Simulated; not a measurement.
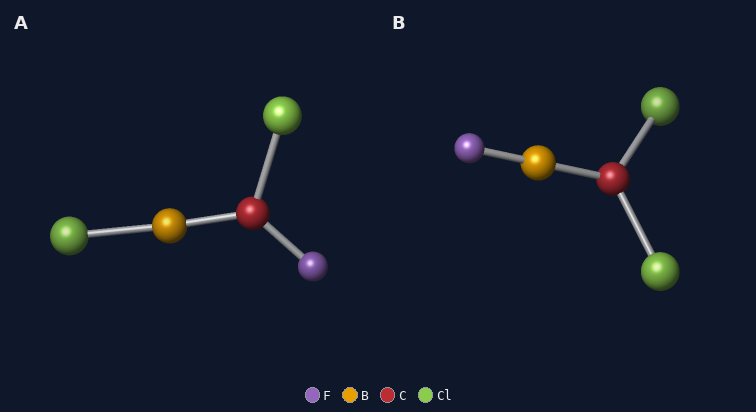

2 stationary structures of one formula. Geometries: PBE-D4/def2-SVP. Electronic energies: PBE-D4/def2-SVP, without zero-point energy. No frequency run is at hand to confirm each as a minimum.

Which is lowest in energy, and by how much?

Answer. B is lowest (C2v); A lies 0.495 eV above it (Cs).

Cost: of two timed runs behind this (inputs of 5 atoms), the shorter needed 4 s of wall time and the longer 21 s, on 2 threads of Intel Xeon 6975P-C. The hosts were shared, so the times are rough. The program was a development build.
